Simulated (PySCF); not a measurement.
## Run report: C$_{4}$H$_{8}$B$_{2}$OSi, excited-state calculation

C$_{4}$H$_{8}$B$_{2}$OSi, computed with TDDFT PBE0/def2-SVPD, vertical, gas phase, core orbitals frozen in the response (PySCF 2.14.0).

The geometry comes from this level: PBE0-D3(BJ)/def2-SVP. It belongs to a series of runs on one base structure; here: H on B replaced by OSiH3.

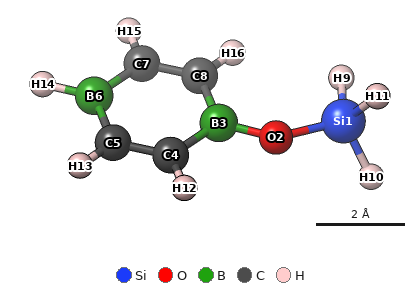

**Figure 1.** The structure as given in the input (ball-and-stick view, seen at a tilt; atoms are numbered from 1 in the order of the input).

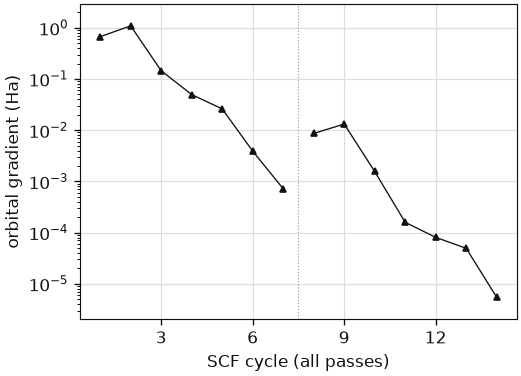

**Figure 2.** Convergence of the self-consistent field: orbital gradient against the SCF cycle. The dotted line marks the change from a coarse to the final integration grid. The first 7 cycles use a coarse grid, the final grid takes over at cycle 8, and the field converges after 14 cycles in all.

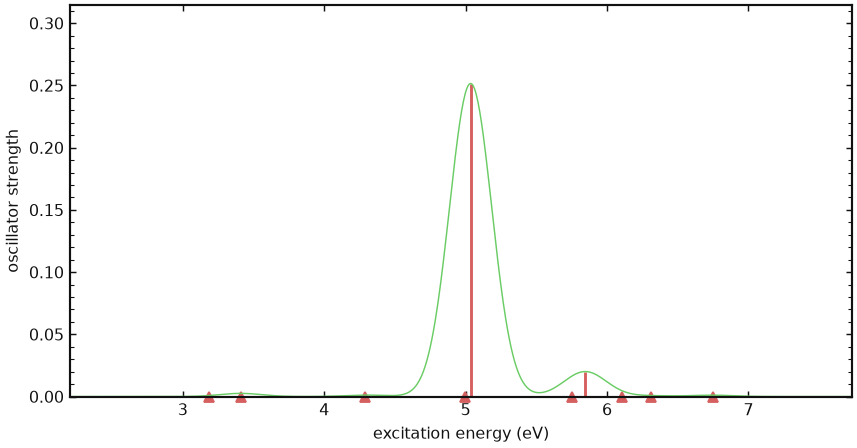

**Figure 3.** Computed excitations as sticks (degenerate states added up, dark ones marked on the axis), with a Gaussian envelope of 0.35 eV full width at half maximum, scaled to the tallest. Of the 10 states the lowest lies at 3.19 eV (f = 0.000); the strongest line is at 5.04 eV, or 246 nm (f = 0.252).

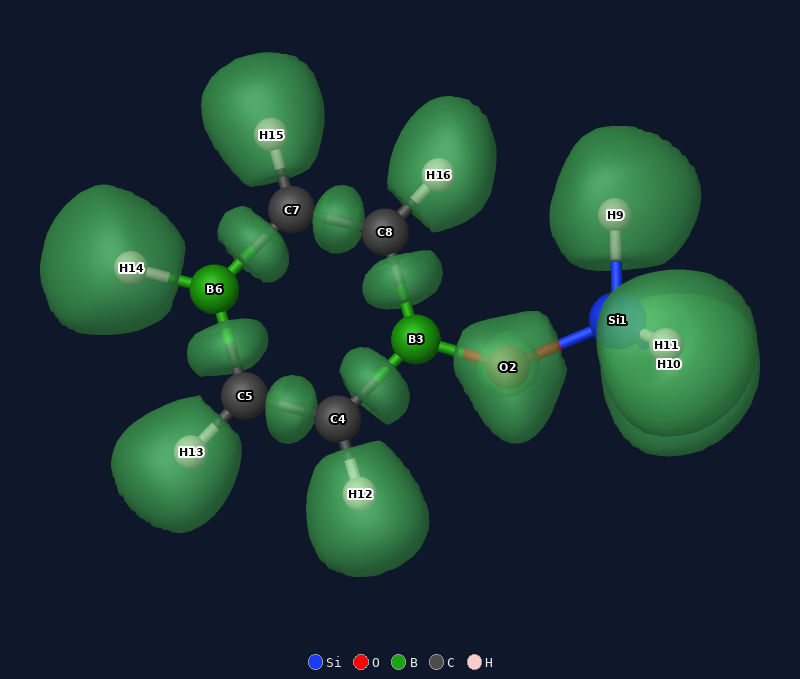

**Figure 4.** Isosurface of the electron localisation function at 0.75 (green), seen face on. Core shells and regions of very low density are left out. Values along some short contacts: C–C (1.35 Å): the ELF peaks at about 0.95 between the atoms (a multiple bond by its length, whose ELF region spreads away from the axis). B–O (1.36 Å): the ELF peaks at about 0.90 between the atoms, which marks a shared but strongly polarised pair.

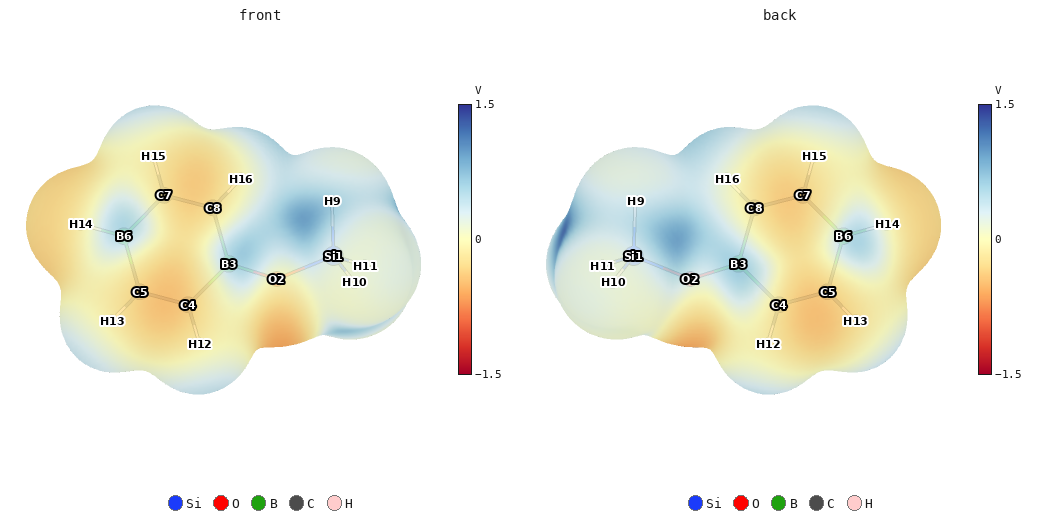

**Figure 5.** The molecular electrostatic potential painted on the density surface at 0.001 e/bohr³, seen face on and from behind; the colour scale runs from red (negative) to blue (positive).

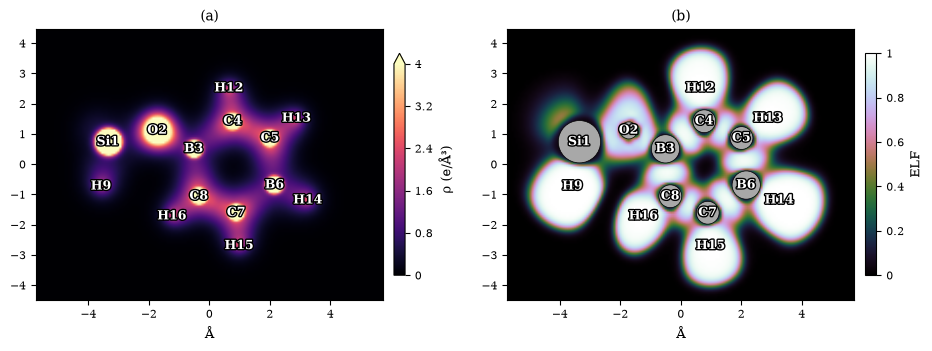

**Figure 6.** (a) total electron density; (b) ELF on the plane of atoms Si1, O2 and B3. Grey discs, where drawn, cover atomic cores. The section cuts through Si, O, B, C and H sites. C–C (1.35 Å): ρ is about 2.2 e/Å³ halfway; the ELF peaks at about 0.95 between the atoms; a double or triple bond. C–B (1.56 Å): ρ is about 1.4 e/Å³ halfway; the ELF peaks at about 1 between the atoms, which marks localised, shared-pair bonding.

The input that produced these results follows, with the program's output.

The input:
```
{"job": {"kind": "uv", "xc": "PBE0", "basis": "def2-SVPD", "ip": true, "dynamic": false}, "charge": 0, "multiplicity": 1}
Si     3.093210    -0.234402    -0.077488
O      1.525455    -0.817874    -0.057247
B      0.243604    -0.373891    -0.011051
C     -0.907768    -1.445551    -0.037879
C     -2.202284    -1.056146    -0.004716
B     -2.559582     0.463182     0.070173
C     -1.417211     1.535456     0.096882
C     -0.119159     1.157780     0.061969
H      3.122494     1.258033    -0.085894
H      3.753380    -0.758166    -1.304559
H      3.785204    -0.746842     1.136873
H     -0.648543    -2.512284    -0.088054
H     -2.994766    -1.815741    -0.027589
H     -3.718400     0.815826     0.110486
H     -1.661978     2.604752     0.146962
H      0.668382     1.924460     0.083710
```

The first line tells a small driver script what to run in PySCF; the rest is the geometry in Å.

Run as:
```bash
OMP_NUM_THREADS=1 python <driver script> task.json out
```

Output:
```
coarse grid: 14192 points
cycle   1  E = -570.7709887271  dE =  7.664e-01  |g| = 6.688e-01  |ddm| = 9.254e+00
cycle   2  E = -570.6262204547  dE =  1.448e-01  |g| = 1.090e+00  |ddm| = 3.361e+00
cycle   3  E = -570.8614424120  dE = -2.352e-01  |g| = 1.447e-01  |ddm| = 1.621e+00
cycle   4  E = -570.8660927215  dE = -4.650e-03  |g| = 4.963e-02  |ddm| = 3.437e-01
cycle   5  E = -570.8666097876  dE = -5.171e-04  |g| = 2.601e-02  |ddm| = 1.672e-01
cycle   6  E = -570.8667878971  dE = -1.781e-04  |g| = 3.900e-03  |ddm| = 4.492e-02
cycle   7  E = -570.8667929315  dE = -5.034e-06  |g| = 7.164e-04  |ddm| = 1.168e-02
final grid: 133360 points
cycle   8  E = -570.9494851175  dE = -3.064e-05  |g| = 8.621e-03  |ddm| = 2.710e-01
cycle   9  E = -570.9494649024  dE =  2.022e-05  |g| = 1.316e-02  |ddm| = 4.289e-02
cycle  10  E = -570.9495028915  dE = -3.799e-05  |g| = 1.558e-03  |ddm| = 2.066e-02
cycle  11  E = -570.9495034380  dE = -5.465e-07  |g| = 1.582e-04  |ddm| = 2.928e-03
cycle  12  E = -570.9495034424  dE = -4.386e-09  |g| = 8.054e-05  |ddm| = 1.054e-03
cycle  13  E = -570.9495034435  dE = -1.152e-09  |g| = 4.918e-05  |ddm| = 2.189e-04
cycle  14  E = -570.9495034442  dE = -7.083e-10  |g| = 5.441e-06  |ddm| = 1.034e-04
converged SCF energy = -570.9495034442

Static polarisability (au): isotropic 103.585, principal 69.981 96.920 143.853

Singlet excitations
state   eV       nm        f      main configurations
  1   3.1892    388.8   0.00000   H-1->L 0.99
  2   3.4090    363.7   0.00257   H->L 0.99
  3   4.2924    288.8   0.00120   H-3->L 0.98
  4   4.9983    248.1   0.00290   H-4->L 0.86, H-6->L 0.09
  5   5.0362    246.2   0.25150   H-2->L 0.90
  6   5.7505    215.6   0.00019   H-6->L 0.55, H-7->L 0.33
  7   5.8465    212.1   0.02012   H-5->L 0.95
  8   6.1075    203.0   0.00010   H-7->L 0.43, H-6->L 0.32, H-1->L+1 0.13
  9   6.3146    196.3   0.00063   H-1->L+1 0.76, H-7->L 0.21
 10   6.7464    183.8   0.00111   H->L+2 0.93

Triplet excitations (Tamm-Dancoff, eV): 2.3613 2.7976 3.3718 3.8656
Vertical ionisation energy (delta-SCF) = 9.4669 eV
Vertical electron affinity (delta-SCF) = 1.3988 eV
```

Key numbers:

- outcome: converged
- total energy: −570.949503 hartree
- HOMO: −7.62 eV
- LUMO: −3.07 eV
- dipole moment: 1.49 D
- mean polarisability: 103.58 a.u.
- vertical ionisation energy: 9.47 eV
- vertical electron affinity: 1.40 eV
- lowest singlet excitation: 3.19 eV
- hardware: 1 CPU thread, shared host
- wall time: 8.2 min
- peak memory: 1.1 GiB

Hardware used: one thread of Arm Neoverse N1. The machine was shared with other jobs.
